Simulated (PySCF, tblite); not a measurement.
# P₃₃H₁₇: electronic excitations, NMR shifts

What do calculations give for the electronic excitations, NMR shifts of P₃₃H₁₇?

Programs: tblite 0.8.0 and PySCF 2.14.0, with routines of our own; each step states its level. All values are computed. Atoms count from 0.

## Step 1: The system as given

50 atoms, charge 0, multiplicity 1; geometry from: force field, distance geometry or constructed start.

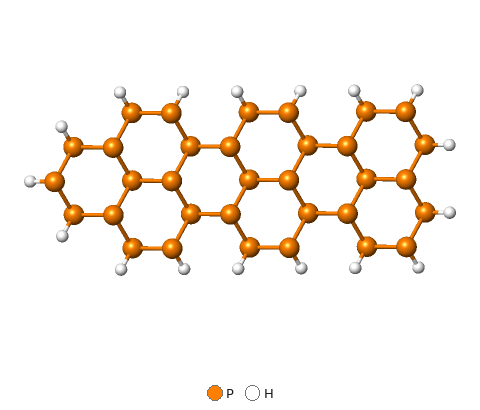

The starting geometry (phosphorus orange, hydrogen white).

## Step 2: Geometry optimisation with GFN2-xTB

The job: settings as JSON, then the geometry in Å.

```
{"job": {"kind": "relax", "xc": "GFN2-xTB", "basis": "xTB"}, "charge": 0, "multiplicity": 1}
P      1.641200    -2.760400    -0.618100
P     -0.003200    -1.811300     0.616600
P     -1.631100    -2.760900    -0.615500
P     -1.637000    -4.643600     0.617300
P     -0.001000    -5.594000    -0.613100
P      1.633000    -4.648500     0.620900
P      0.000100     5.745600    -0.619800
P     -1.632900     6.691300     0.625000
P     -3.269900     5.741800    -0.616900
P     -3.275400     3.853700     0.625100
P     -1.638400     2.908500    -0.618600
P     -0.002500     3.852500     0.623500
P     -3.276000    -5.592100    -0.611500
P     -3.270400    -7.482800     0.620800
P     -1.638500    -8.421800    -0.616300
P     -0.001900    -7.481600     0.629800
P      3.273000     5.745800    -0.615600
P      1.635200     6.685200     0.622500
P      1.635700     2.911500    -0.614000
P      3.275400     3.855400     0.626200
P      3.270300     0.079400    -0.615000
P      1.635400     1.021800     0.623300
P      0.003400     0.080200    -0.609900
P      3.268400    -1.818200     0.622000
P     -1.635800     1.022900     0.624400
P      3.266500    -5.593700    -0.614000
P      1.637000    -8.424600    -0.617200
P      3.272000    -7.481600     0.624700
P     -3.272000     0.076000    -0.618500
P     -3.271500    -1.813500     0.626900
P      1.639900     8.578700    -0.617600
P     -0.001900     9.524100     0.623700
P     -1.637300     8.578200    -0.618400
H     -4.284200     6.327800     0.155400
H     -4.285100     3.271000    -0.147900
H     -4.285800    -5.005300     0.148800
H     -4.287100    -8.067300    -0.148700
H     -1.635400    -9.594900     0.149100
H      4.287400     6.325200     0.151600
H      4.281500     3.272600    -0.143400
H      4.286200     0.658500     0.155500
H      4.292200    -2.404700    -0.140900
H      4.291200    -5.006500     0.148100
H      1.638900    -9.597900     0.149900
H      4.282600    -8.065700    -0.142200
H     -4.288200     0.662400     0.148300
H     -4.283900    -2.399000    -0.145200
H      2.649600     9.165900     0.154000
H      0.001600    10.693700    -0.144400
H     -2.648000     9.164000     0.153700
```

Run with:

```bash
OMP_NUM_THREADS=8 python large_run.py task.json out
```

The driver reads the jobs from task.json and runs them one after another.

What it wrote:

```text
step      E/eV     max force
  0   -2511.78136    1.567
  1   -2512.48021    0.987
  2   -2512.88856    0.196
  3   -2512.90097    0.186
  4   -2512.92295    0.170
  5   -2512.95354    0.187
  6   -2512.97824    0.201
  7   -2512.99251    0.160
  8   -2512.99931    0.128
  9   -2513.00482    0.127
 10   -2513.01200    0.150
 11   -2513.02161    0.170
 12   -2513.03100    0.163
 13   -2513.03666    0.106
 14   -2513.03948    0.059
 15   -2513.04117    0.063
 16   -2513.04388    0.088
 17   -2513.04810    0.124
 18   -2513.05456    0.169
 19   -2513.06178    0.164
 20   -2513.06555    0.111
 21   -2513.06742    0.061
 22   -2513.06894    0.075
 23   -2513.07095    0.080
 24   -2513.07370    0.082
 25   -2513.07635    0.066
 26   -2513.07794    0.044
 27   -2513.07864    0.029
 28   -2513.07916    0.037
 29   -2513.07989    0.050
 30   -2513.08080    0.053
 31   -2513.08159    0.045
 32   -2513.08203    0.026
 33   -2513.08222    0.019
```

Hardware: 8 threads of AMD EPYC 7R43, shared host.

Step by step:

| step | energy from step 0 (eV) | largest force (eV/Å) |
| --- | --- | --- |
| 0 | 0.0000 | 1.5675 |
| 1 | -0.6989 | 0.9870 |
| 2 | -1.1072 | 0.1956 |
| 3 | -1.1196 | 0.1864 |
| 4 | -1.1416 | 0.1695 |
| 5 | -1.1722 | 0.1870 |
| 6 | -1.1969 | 0.2011 |
| 7 | -1.2112 | 0.1600 |
| 8 | -1.2180 | 0.1272 |
| 9 | -1.2235 | 0.1268 |
| 11 | -1.2402 | 0.1698 |
| 13 | -1.2553 | 0.1061 |
| 15 | -1.2598 | 0.0631 |
| 17 | -1.2667 | 0.1238 |
| 19 | -1.2804 | 0.1640 |
| 21 | -1.2861 | 0.0609 |
| 23 | -1.2896 | 0.0801 |
| 25 | -1.2950 | 0.0668 |
| 27 | -1.2973 | 0.0292 |
| 29 | -1.2985 | 0.0497 |
| 30 | -1.2994 | 0.0535 |
| 31 | -1.3002 | 0.0448 |
| 32 | -1.3007 | 0.0264 |
| 33 | -1.3009 | 0.0189 |

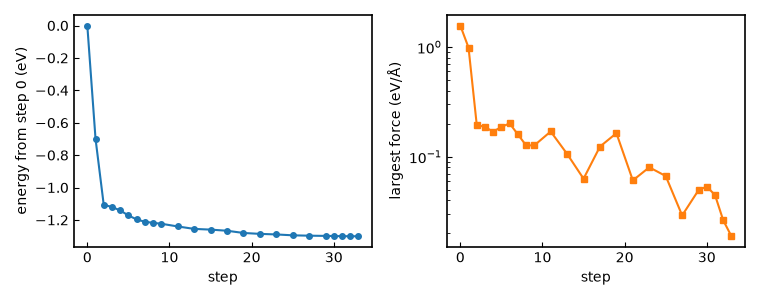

Energy and largest force along the relaxation.

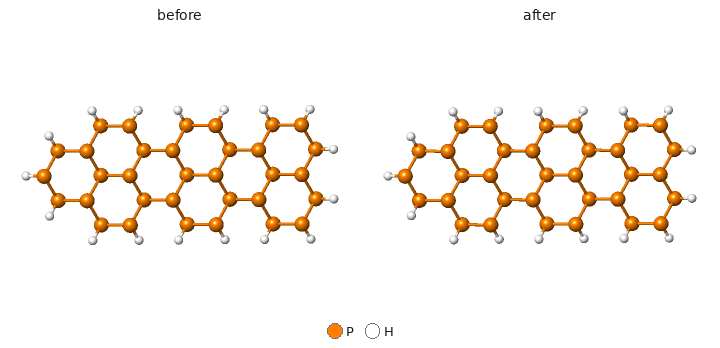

Before and after, at one scale.

Close pairs (by a distance rule), those that changed most:

```csv
bond,before (Å),after (Å),change (Å)
P20–P23,2.265,2.176,-0.089
P28–P29,2.263,2.176,-0.087
P16–P19,2.262,2.178,-0.083
P30–P31,2.265,2.183,-0.082
P8–P9,2.260,2.178,-0.082
P26–P27,2.259,2.181,-0.078
P31–P32,2.261,2.183,-0.078
P2–P29,2.265,2.189,-0.076
```

The end geometry stands in the next job.

## Step 3: Vibrational analysis with GFN2-xTB

The job: settings as JSON, then the geometry in Å.

```
{"job": {"kind": "ir", "xc": "GFN2-xTB", "basis": "xTB"}, "charge": 0, "multiplicity": 1}
P      1.614965    -2.719269    -0.583360
P     -0.000331    -1.791910     0.589065
P     -1.614586    -2.719494    -0.584123
P     -1.607886    -4.587880     0.576405
P     -0.000092    -5.510987    -0.608166
P      1.607504    -4.588173     0.576732
P      0.000625     5.663741    -0.598714
P     -1.619040     6.607323     0.561305
P     -3.244819     5.680011    -0.577123
P     -3.250643     3.808648     0.537581
P     -1.613084     2.872526    -0.576826
P      0.000332     3.811309     0.586639
P     -3.251953    -5.519223    -0.532526
P     -3.243246    -7.420293     0.539715
P     -1.615569    -8.345537    -0.579698
P     -0.000772    -7.387780     0.549846
P      3.245558     5.679936    -0.576312
P      1.619775     6.607459     0.561745
P      1.614177     2.872278    -0.576109
P      3.251318     3.808690     0.538782
P      3.242911     0.088030    -0.534845
P      1.614889     1.013049     0.599238
P      0.000224     0.079506    -0.568133
P      3.245907    -1.798743     0.549864
P     -1.615188     1.013173     0.598038
P      3.251331    -5.520117    -0.531824
P      1.614685    -8.346483    -0.577883
P      3.242143    -7.420677     0.541188
P     -3.242158     0.088402    -0.537875
P     -3.246388    -1.797870     0.547512
P      1.630777     8.488400    -0.565277
P      0.000617     9.438780     0.532591
P     -1.629762     8.488518    -0.565279
H     -4.224915     6.256447     0.245123
H     -4.224225     3.246032    -0.301828
H     -4.215041    -4.980431     0.331807
H     -4.222654    -7.966538    -0.301293
H     -1.591566    -9.473832     0.252012
H      4.225708     6.256895     0.245382
H      4.225127     3.245830    -0.300084
H      4.224149     0.637922     0.304547
H      4.222009    -2.347142    -0.296406
H      4.214998    -4.981571     0.332335
H      1.590230    -9.474179     0.254666
H      4.221328    -7.967659    -0.299470
H     -4.224256     0.638615     0.300332
H     -4.221720    -2.346804    -0.299226
H      2.610428     9.044092     0.269547
H      0.000741    10.555500    -0.314626
H     -2.609278     9.044739     0.269436
```

What it wrote:

```text
mode    cm-1     km/mol
  1       9.5      0.12
  2      11.7      0.02
  3      23.4      0.00
  4      23.4      0.00
  5      33.1      0.02
  6      39.0      0.17
  7      48.2      0.09
  8      51.9      3.34
  9      53.3      0.00
 10      53.6      0.01
 11      60.2      0.03
 12      66.5      0.01
 13      69.9      1.13
 14      72.8      0.05
 15      85.7      0.04
 16      88.9      0.04
 17      95.0      0.06
 18     100.7      0.01
 19     100.8      0.06
 20     102.1      0.04
 21     104.8      0.03
 22     108.8      0.09
 23     110.6      0.00
 24     111.1      0.02
 25     114.1      0.26
 26     115.6      0.08
 27     119.4      0.04
 28     123.2      0.04
 29     124.5      0.00
 30     128.7      0.16
 31     130.3      0.11
 32     135.7      0.00
 33     137.8      0.18
 34     139.4      0.32
 35     141.0      0.07
 36     150.6      0.01
 37     152.5      0.59
 38     156.9      0.11
 39     158.2      0.20
 40     160.4      0.02
 41     164.3      0.54
 42     169.1      0.02
 43     170.1      0.15
 44     175.6      0.47
 45     178.2      0.43
 46     181.6      0.01
 47     183.1      0.13
 48     190.6      0.36
 49     194.9      0.03
 50     200.0      0.42
 51     207.4      0.32
 52     212.3      0.00
 53     444.3      0.00
 54     445.6      0.15
 55     446.5      0.06
 56     447.2      0.72
 57     447.4      0.00
 58     448.5      0.11
 59     453.4      0.73
 60     455.9      0.03
 61     457.7      1.57
 62     458.9      0.11
 63     459.3      0.35
 64     460.9      0.16
 65     462.6      1.17
 66     463.1      1.61
 67     463.1      1.04
 68     464.0      6.25
 69     464.4      2.76
 70     465.1      0.83
 71     465.2      0.91
 72     467.0      0.09
 73     468.2      1.50
 74     469.2      1.29
 75     469.3      7.57
 76     470.2      1.88
 77     471.9      0.24
 78     473.3     12.00
 79     473.9      3.14
 80     476.9      0.57
 81     477.0      1.59
 82     478.4      0.55
 83     479.6      0.27
 84     482.8      1.11
 85     483.0      0.76
 86     484.8      1.00
 87     486.1      2.34
 88     486.7      4.21
 89     491.0      8.58
 90     492.0      2.96
 91     494.7      0.05
 92     497.5      3.93
 93     506.7      0.01
 94     706.5      0.21
 95     709.0      0.55
 96     709.8      0.64
 97     712.8      0.29
 98     713.4      0.33
 99     713.9      0.24
100     714.5      0.80
101     714.7      0.44
102     716.2      0.72
103     719.8      0.34
104     721.3      8.52
105     721.7      2.92
106     723.5      0.46
107     729.5      0.70
108     730.2      0.87
109     731.4      0.12
110     735.4      1.04
111     743.2      5.25
112     749.5     18.17
113     750.8      0.23
114     752.0      0.36
115     753.6     26.17
116     755.3      9.02
117     756.5      0.89
118     761.6      4.06
119     763.0      3.69
120     765.4      0.22
121     765.9     18.89
122     769.6     11.64
123     781.4      0.22
124     783.9      1.01
125     792.6      1.55
126     800.6      0.63
127     805.0      0.30
128    2194.8      4.92
129    2195.6     55.28
130    2198.8     24.02
131    2199.6    122.34
132    2204.0     19.68
133    2204.8     24.65
134    2208.9     17.02
135    2209.2     24.02
136    2209.4      4.46
137    2211.9     32.17
138    2212.6     12.59
139    2213.6     41.08
140    2215.3     37.10
141    2215.8     36.17
142    2220.0      2.45
143    2222.3     74.35
144    2223.7     70.91
```

Hardware: 8 threads of AMD EPYC 7R43, shared host.

The strongest bands and the atoms that carry them (share of the mass-weighted mode):

| cm⁻¹ | km/mol | atoms |
| --- | --- | --- |
| 2196 | 55.3 | H40 36 %, H39 25 %, H45 16 %, H34 12 % |
| 2200 | 122.3 | H46 61 %, H41 15 %, H35 11 % |
| 2212 | 32.2 | H48 64 %, H49 11 % |
| 2214 | 41.1 | H42 29 %, H36 22 %, H44 17 %, H35 11 % |
| 2215 | 37.1 | H49 39 %, H47 38 % |
| 2216 | 36.2 | H35 32 %, H42 21 %, H37 18 % |
| 2222 | 74.3 | H47 33 %, H49 29 %, H48 28 % |
| 2224 | 70.9 | H37 29 %, H43 27 %, H44 12 %, H36 12 % |

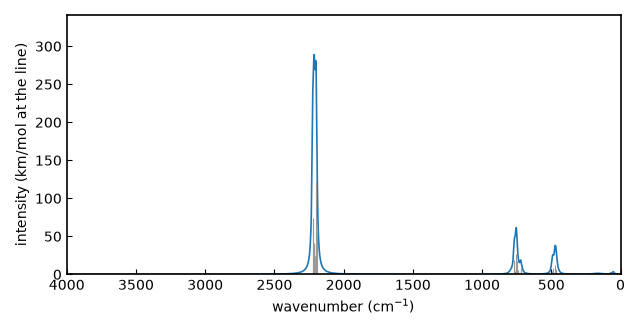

The infrared spectrum from these modes, unscaled. Lines are broadened to a width of 14 cm⁻¹ (Lorentzian).

## Step 4: Electronic excitations: TDA PBE0/def2-SVP

Settings changed since step 3:

```diff
@@ -1,2 +1,2 @@
-{"job": {"kind": "ir", "xc": "GFN2-xTB", "basis": "xTB"}, "charge": 0, "multiplicity": 1}
+{"job": {"kind": "uv", "basis": "def2-SVP", "grid": 1, "kgrid": 0, "vcut": 1.5, "nstates": 6, "ntriplets": 2, "tda": true, "delta": [], "pop": true, "xc": "PBE0"}, "charge": 0, "multiplicity": 1}
 P      1.614965    -2.719269    -0.583360
```

Level: TDA PBE0/def2-SVP, vertical, gas phase, core orbitals frozen in the response, virtual orbitals cut by energy.

What it wrote:

```text
start: PBE on a coarse grid of 61520 points
cycle   1  E = -11264.8963741617  dE =  4.925e+00  |g| = 3.209e-01  |ddm| = 9.110e+00
cycle   2  E = -11264.9207055903  dE = -2.433e-02  |g| = 1.222e-01  |ddm| = 1.141e+00
cycle   3  E = -11264.9234652410  dE = -2.760e-03  |g| = 9.834e-02  |ddm| = 4.832e-01
cycle   4  E = -11264.9260875874  dE = -2.622e-03  |g| = 5.170e-02  |ddm| = 2.275e-01
cycle   5  E = -11264.9269172061  dE = -8.296e-04  |g| = 1.411e-02  |ddm| = 9.824e-02
cycle   6  E = -11264.9269941655  dE = -7.696e-05  |g| = 3.360e-03  |ddm| = 2.727e-02
final grid: 236753 points
cycle   7  E = -11267.4755658499  dE = -2.506e-02  |g| = 3.548e-02  |ddm| = 6.838e-01
cycle   8  E = -11267.4754473402  dE =  1.185e-04  |g| = 4.292e-02  |ddm| = 1.661e-01
cycle   9  E = -11267.4760391107  dE = -5.918e-04  |g| = 1.499e-02  |ddm| = 9.662e-02
cycle  10  E = -11267.4761083114  dE = -6.920e-05  |g| = 4.975e-03  |ddm| = 3.264e-02
cycle  11  E = -11267.4761128331  dE = -4.522e-06  |g| = 1.673e-03  |ddm| = 1.043e-02
cycle  12  E = -11267.4761170725  dE = -4.239e-06  |g| = 6.380e-04  |ddm| = 3.755e-03
cycle  13  E = -11267.4761153525  dE =  1.720e-06  |g| = 2.386e-04  |ddm| = 1.400e-03
cycle  14  E = -11267.4761146766  dE =  6.759e-07  |g| = 9.385e-05  |ddm| = 5.059e-04
converged SCF energy = -11267.4761146766

Static polarisability (au): isotropic 864.506, principal 383.491 834.337 1375.690

Singlet excitations
state   eV       nm        f      main configurations
  1   3.5424    350.0   0.01174   H->L 0.67, H-4->L 0.18
  2   3.5454    349.7   0.01093   H->L+1 0.67, H-4->L+1 0.18
  3   3.5607    348.2   0.00091   H-1->L 0.79, H-2->L+1 0.10
  4   3.5624    348.0   0.00510   H-1->L+1 0.81
  5   3.6241    342.1   0.00099   H-2->L+1 0.57, H->L+2 0.13
  6   3.6441    340.2   0.00069   H-2->L 0.77

Triplet excitations (Tamm-Dancoff, eV): 3.2563 3.2646
```

Wall time 1.8 min (8 threads of AMD EPYC 7R43, shared host); peak memory 6.3 GiB.

Frontier orbitals and where they lie:

```
orbital     eV                         atoms
 HOMO−4  -6.45    P22 10 %, P1 10 %, P11 7 %
 HOMO−3  -6.36     P15 13 %, P4 9 %, P17 9 %
 HOMO−2  -6.36       P2 6 %, P29 6 %, P0 6 %
 HOMO−1  -6.35  P11 13 %, P18 10 %, P10 10 %
   HOMO  -6.29       P22 9 %, P6 9 %, P7 7 %
   LUMO  -1.94      P21 7 %, P1 7 %, P22 7 %
 LUMO+1  -1.94      P22 9 %, P1 8 %, P10 5 %
 LUMO+2  -1.82     P22 8 %, P24 8 %, P21 8 %
 LUMO+3  -1.74     P11 14 %, P4 8 %, P10 7 %
```

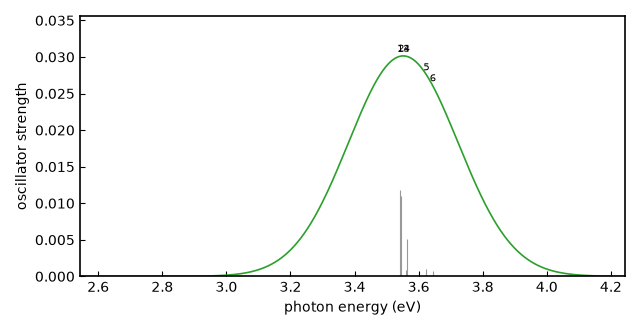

Absorption spectrum from the 6 singlet states computed; above the last one it falls off for lack of states. Lines are broadened to a width of 0.40 eV (Gaussian).

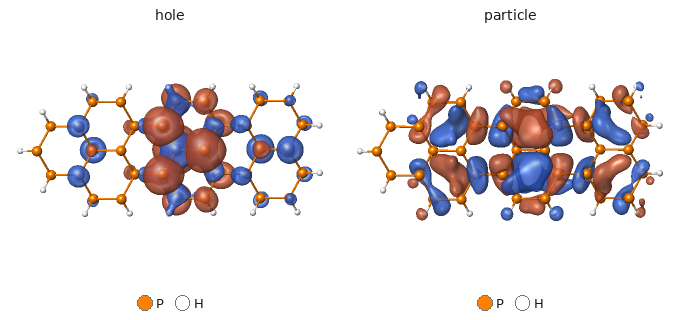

Leading natural transition orbitals of singlet state 1: the electron leaves the hole (left) for the particle orbital (right).

Further results of this job:

```csv
property,computed
dipole moment (D),0.70
polarisability (Å³),128.11
HOMO–LUMO gap (eV),4.35
−ε(HOMO) (eV),6.29
```

The fields below are evaluated on a grid from the run's orbitals.

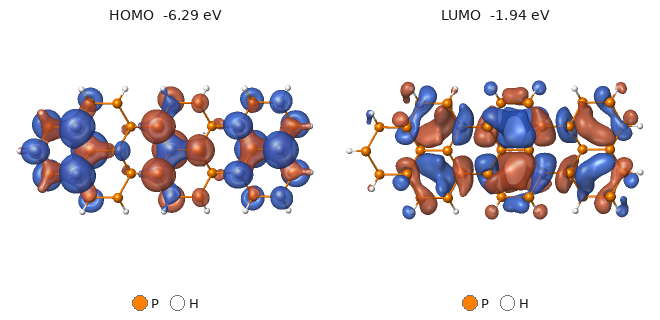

Frontier orbitals at PBE0/def2-SVP; each surface holds 70 % of the orbital's density, blue and red mark the sign.

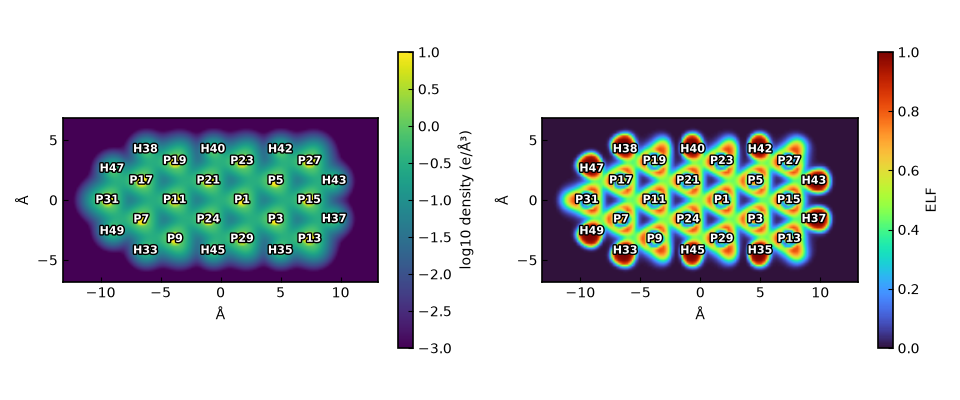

Density (left) and ELF (right) in a plane through or near 26 of the atoms.

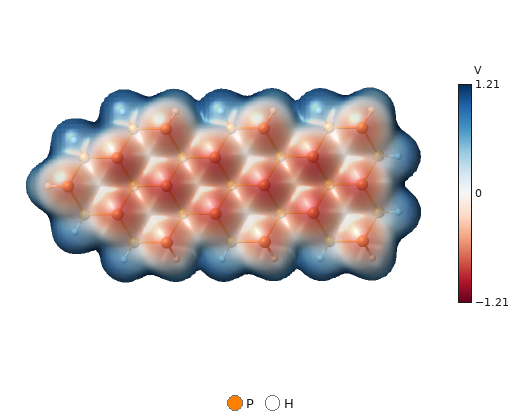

The potential that a unit positive charge feels on the 0.002 e/bohr³ surface, from -0.88 V near P22 to 1.21 V near H38.

(Part 1 of 2 ends here.)
